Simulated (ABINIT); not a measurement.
Run report: AlO, positron calculation (part 1 of 2)

System: AlO (Pm-3m, 2 atoms in the cell).
Method: Kohn-Sham DFT of a periodic cell, PBEsol, JTH PAW PBE v2.0, no spin polarisation (ABINIT 10.8.3).

The structure was built on a prototype by a generator; it need not be a known phase.

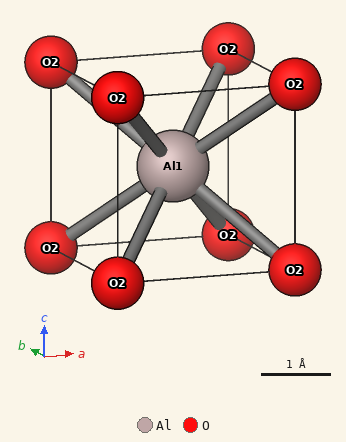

The structure (ball-and-stick view of the cell of the calculation, seen slightly off an axis; atoms are numbered from 1 in the order of the input). An atom can appear more than once, as a periodic image. Near neighbours in the periodic cell (some may lie outside the picture): Al has 8 O at 2.40 Å; O has 8 Al at 2.40 Å.

The input
```
# Datasets
ndtset 2

# Pseudopotentials
pp_dirpath "./"
pseudos "Al.GGA_PBE-JTH.xml, O.GGA_PBE-JTH.xml"

# Structure
acell 3*1.0
rprim
     5.2330106871     0.0000000000     0.0000000000
     0.0000000000     5.2330106871     0.0000000000
     0.0000000000     0.0000000000     5.2330106871
ntypat 2
znucl 13 8
natom 2
typat 1 2
xred
            1/2            1/2            1/2
            0.0            0.0            0.0

# Plane-wave basis
ecut 23.0
pawecutdg 45.0

# Exchange and correlation
ixc -116133

# SCF cycle
nstep 80
diemac 1.0

# Output
iomode 3
prteig 0
prtebands 0
prtwf 0

# Dataset 1: electrons
kptopt1 1
ngkpt1 7 7 7
nshiftk1 1
shiftk1 0.0 0.0 0.0
nband1 9
occopt1 3
tsmear1 0.00183747
tolvrs1 1.0e-10
prtden1 1

# Dataset 2: positron in the electrons' density
positron2 1
ixcpositron2 3
getden2 1
kptopt2 0
nkpt2 1
kpt2 0.0 0.0 0.0
nband2 1
occopt2 2
occ2 1.0
posocc2 1.0
toldfe2 1.0e-7
nline2 10
nnsclo2 2
optforces2 0
optstress2 0
prtden2 0
```

Hardware: 1 thread of Arm Neoverse V1, 112 GiB of memory available, shared host.

Run as:
```bash
abinit run.abi > log 2>&1
```

The program's output
```
.Version 10.8.3 of ABINIT
 DATASET    1 : space group Pm -3 m (#221); Bravais cP (primitive cubic)
================================================================================
 Values of the parameters that define the memory need for DATASET  1.
     intxc =       0    ionmov =       0      iscf =      17    lmnmax =       8
     lnmax =       4     mgfft =      24  mpssoang =       2    mqgrid =    3001
     natom =       2  nloc_mem =       2    nspden =       1   nspinor =       1
    nsppol =       1      nsym =      48    n1xccc =       1    ntypat =       2
    occopt =       3   xclevel =       2
       mpw =         772          nfft =       13824          nkpt =          20
 PAW method is used; the additional fine FFT grid is defined by:
   mgfftf=        32    nfftf =     32768
================================================================================
================================================================================

 DATASET    2 : space group Pm -3 m (#221); Bravais cP (primitive cubic)
================================================================================
 Values of the parameters that define the memory need for DATASET  2.
     intxc =       0    ionmov =       0      iscf =      17    lmnmax =       8
     lnmax =       4     mgfft =      24  mpssoang =       2    mqgrid =    3001
     natom =       2  nloc_mem =       2    nspden =       1   nspinor =       1
    nsppol =       1      nsym =      48    n1xccc =       1    ntypat =       2
    occopt =       2   xclevel =       2
       mpw =         370          nfft =       13824          nkpt =           1
 PAW method is used; the additional fine FFT grid is defined by:
   mgfftf=        32    nfftf =     32768
================================================================================
================================================================================

--------------------------------------------------------------------------------
------------- Echo of variables that govern the present computation ------------
--------------------------------------------------------------------------------
 -outvars: echo values of preprocessed input variables --------
            acell      1.0000000000E+00  1.0000000000E+00  1.0000000000E+00 Bohr
              amu      2.69815390E+01  1.59994000E+01
           diemac      1.00000000E+00
             ecut      2.30000000E+01 Hartree
           getden1          0
           getden2          1
              ixc     -116133
      ixcpositron1          1
      ixcpositron2          3
           jdtset        1    2
           kptopt1          1
           kptopt2          0
         kptrlatt        7    0    0      0    7    0      0    0    7
          kptrlen1     3.66310748E+01
          kptrlen2     3.00000000E+01
            natom           2
            nband1          9
            nband2          1
           ndtset           2
            ngfft          24      24      24
          ngfftdg          32      32      32
             nkpt1         20
             nkpt2          1
            nline1          4
            nline2         10
           nnsclo1          0
           nnsclo2          2
            nstep          80
             nsym          48
           ntypat           2
           occopt1          3
           occopt2          2
        optforces1          2
        optforces2          0
        optstress1          1
        optstress2          0
        pawecutdg      4.50000000E+01 Hartree
         positron1          0
         positron2          1
           prtden1          1
           prtden2          0
        prtebands           0
           prteig           0
            prtwf           0
            rprim      5.2330106871E+00  0.0000000000E+00  0.0000000000E+00
                       0.0000000000E+00  5.2330106871E+00  0.0000000000E+00
                       0.0000000000E+00  0.0000000000E+00  5.2330106871E+00
           shiftk1     0.00000000E+00  0.00000000E+00  0.00000000E+00
           shiftk2     5.00000000E-01  5.00000000E-01  5.00000000E-01
          spgroup         221
           toldfe1     0.00000000E+00 Hartree
           toldfe2     1.00000000E-07 Hartree
           tolvrs1     1.00000000E-10
           tolvrs2     0.00000000E+00
           tsmear1     1.83747000E-03 Hartree
           tsmear2     1.00000000E-02 Hartree
            typat      1  2
           useylm           1
           xangst      1.3845949991E+00  1.3845949991E+00  1.3845949991E+00
                       0.0000000000E+00  0.0000000000E+00  0.0000000000E+00
            xcart      2.6165053436E+00  2.6165053436E+00  2.6165053436E+00
                       0.0000000000E+00  0.0000000000E+00  0.0000000000E+00
             xred      5.0000000000E-01  5.0000000000E-01  5.0000000000E-01
                       0.0000000000E+00  0.0000000000E+00  0.0000000000E+00
            znucl       13.00000    8.00000

================================================================================

 chkinp: Checking input parameters for consistency, jdtset=   1.

 chkinp: Checking input parameters for consistency, jdtset=   2.

================================================================================
== DATASET  1 ==================================================================

--- !DatasetInfo
iteration_state: {dtset: 1, }
dimensions: {natom: 2, nkpt: 20, mband: 9, nsppol: 1, nspinor: 1, nspden: 1, mpw: 772, }
cutoff_energies: {ecut:  23.0, pawecutdg:  45.0, }
electrons: {nelect:   9.00000000E+00, charge:   0.00000000E+00, occopt:   3.00000000E+00, tsmear:   1.83747000E-03, }
meta: {optdriver: 0, ionmov: 0, optcell: 0, iscf: 17, paral_kgb: 0, }
...

 Real(R)+Recip(G) space primitive vectors, cartesian coordinates (Bohr,Bohr^-1):
 R(1)=  5.2330107  0.0000000  0.0000000  G(1)=  0.1910946  0.0000000  0.0000000
 R(2)=  0.0000000  5.2330107  0.0000000  G(2)=  0.0000000  0.1910946  0.0000000
 R(3)=  0.0000000  0.0000000  5.2330107  G(3)=  0.0000000  0.0000000  0.1910946
 Unit cell volume ucvol=  1.4330286E+02 bohr^3
 Angles (23,13,12)=  9.00000000E+01  9.00000000E+01  9.00000000E+01 degrees

 Coarse grid specifications (used for wave-functions):

 getcut: wavevector=  0.0000  0.0000  0.0000  ngfft=  24  24  24
         ecut(hartree)=     23.000   => boxcut(ratio)=   2.12437

 Fine grid specifications (used for densities):

 getcut: wavevector=  0.0000  0.0000  0.0000  ngfft=  32  32  32
         ecut(hartree)=     45.000   => boxcut(ratio)=   2.02501

--- Pseudopotential description ------------------------------------------------
- pspini: atom type   1  psp file is ./Al.GGA_PBE-JTH.xml
 Pseudopotential format is: paw10
 basis_size (lnmax)=  4 (lmn_size=  8), orbitals=   0   0   1   1
 Spheres core radius: rc_sph= 1.90363307
 Shapefunction is SIN type: shapef(r)=[sin(pi*r/rshp)/(pi*r/rshp)]**2
 Radius for shape functions =  1.60786206
 Compensation charge density is not taken into account in XC energy/potential

- pspini: atom type   2  psp file is ./O.GGA_PBE-JTH.xml
 Pseudopotential format is: paw10
 basis_size (lnmax)=  4 (lmn_size=  8), orbitals=   0   0   1   1
 Spheres core radius: rc_sph= 1.41465230
 Shapefunction is SIN type: shapef(r)=[sin(pi*r/rshp)/(pi*r/rshp)]**2
 Radius for shape functions =  1.20231231
 Compensation charge density is not taken into account in XC energy/potential

   8.45799416E+00                                ecore*ucvol(ha*bohr**3)
--------------------------------------------------------------------------------

================================================================================

--- !BeginCycle
iteration_state: {dtset: 1, }
solver: {iscf: 17, nstep: 80, nline: 4, wfoptalg: 10, }
tolerances: {tolvrs: 1.00E-10, }
...

     iter   Etot(hartree)      deltaE(h)  residm     nres2
 ETOT  1  -18.186010268709    -1.819E+01 1.573E-01 9.108E+00
 ETOT  2  -18.242955892208    -5.695E-02 5.442E-03 3.255E+01
 ETOT  3  -18.174768525934     6.819E-02 4.908E-03 4.064E-01
 ETOT  4  -18.175670541496    -9.020E-04 4.533E-04 7.201E-02
 ETOT  5  -18.175539797156     1.307E-04 4.158E-05 2.335E-02
 ETOT  6  -18.175516729265     2.307E-05 3.027E-05 3.106E-03
 ETOT  7  -18.175506873044     9.856E-06 1.750E-06 8.086E-05
 ETOT  8  -18.175506849563     2.348E-08 1.686E-06 6.233E-06
 ETOT  9  -18.175506846744     2.819E-09 4.325E-08 4.029E-06
 ETOT 10  -18.175506842956     3.788E-09 9.219E-08 7.873E-07
 ETOT 11  -18.175506841905     1.051E-09 1.408E-09 6.817E-08
 ETOT 12  -18.175506841835     6.910E-11 5.569E-09 2.299E-09
 ETOT 13  -18.175506841833     2.530E-12 7.891E-11 1.294E-10
 ETOT 14  -18.175506841833     1.918E-13 3.300E-10 9.845E-12

 At SCF step   14       nres2   =  9.84E-12 < tolvrs=  1.00E-10 =>converged.

 Cartesian components of stress tensor (hartree/bohr^3)
  sigma(1 1)=  1.26496875E-04  sigma(3 2)=  0.00000000E+00
  sigma(2 2)=  1.26496875E-04  sigma(3 1)=  0.00000000E+00
  sigma(3 3)=  1.26496875E-04  sigma(2 1)=  0.00000000E+00

--- !ResultsGS
iteration_state: {dtset: 1, }
comment   : Summary of ground state results
lattice_vectors:
- [  5.2330107,   0.0000000,   0.0000000, ]
- [  0.0000000,   5.2330107,   0.0000000, ]
- [  0.0000000,   0.0000000,   5.2330107, ]
lattice_lengths: [   5.23301,    5.23301,    5.23301, ]
lattice_angles: [ 90.000,  90.000,  90.000, ] # degrees, (23, 13, 12)
lattice_volume:   1.4330286E+02
convergence: {deltae:  1.918E-13, res2:  9.845E-12, residm:  3.300E-10, diffor: null, }
etotal    :  -1.81755068E+01
entropy   :   0.00000000E+00
fermie    :   3.68547374E-01
cartesian_stress_tensor: # hartree/bohr^3
- [  1.26496875E-04,   0.00000000E+00,   0.00000000E+00, ]
- [  0.00000000E+00,   1.26496875E-04,   0.00000000E+00, ]
- [  0.00000000E+00,   0.00000000E+00,   1.26496875E-04, ]
pressure_GPa:  -3.7217E+00
xred      :
- [  5.0000E-01,   5.0000E-01,   5.0000E-01, Al]
- [  0.0000E+00,   0.0000E+00,   0.0000E+00,  O]
cartesian_forces: # hartree/bohr
- [ -0.00000000E+00,  -0.00000000E+00,  -0.00000000E+00, ]
- [ -0.00000000E+00,  -0.00000000E+00,  -0.00000000E+00, ]
force_length_stats: {min:   0.00000000E+00, max:   0.00000000E+00, mean:   0.00000000E+00, }
...

 Integrated electronic density in atomic spheres:
 ------------------------------------------------
 Atom  Sphere_radius  Integrated_density
    1        1.90363          0.69143283
    2        1.41465          4.44980124

================================================================================

 ----iterations are completed or convergence reached----

 Mean square residual over all n,k,spin=   19.043E-13; max=  32.999E-11
 reduced coordinates (array xred) for    2 atoms
       0.500000000000      0.500000000000      0.500000000000
       0.000000000000      0.000000000000      0.000000000000
 rms dE/dt=  0.0000E+00; max dE/dt=  0.0000E+00; dE/dt below (all hartree)
    1       0.000000000000      0.000000000000      0.000000000000
    2       0.000000000000      0.000000000000      0.000000000000

 cartesian coordinates (angstrom) at end:
    1      1.38459499907326     1.38459499907326     1.38459499907326
    2      0.00000000000000     0.00000000000000     0.00000000000000

 cartesian forces (hartree/bohr) at end:
    1     -0.00000000000000    -0.00000000000000    -0.00000000000000
    2     -0.00000000000000    -0.00000000000000    -0.00000000000000
 frms,max,avg= 0.0000000E+00 0.0000000E+00   0.000E+00  0.000E+00  0.000E+00 h/b
```

The ABINIT run behind this (2 atoms in its input) took 6.3 s of wall time on one thread of Arm Neoverse V1. The machine was shared, so the time is rough.
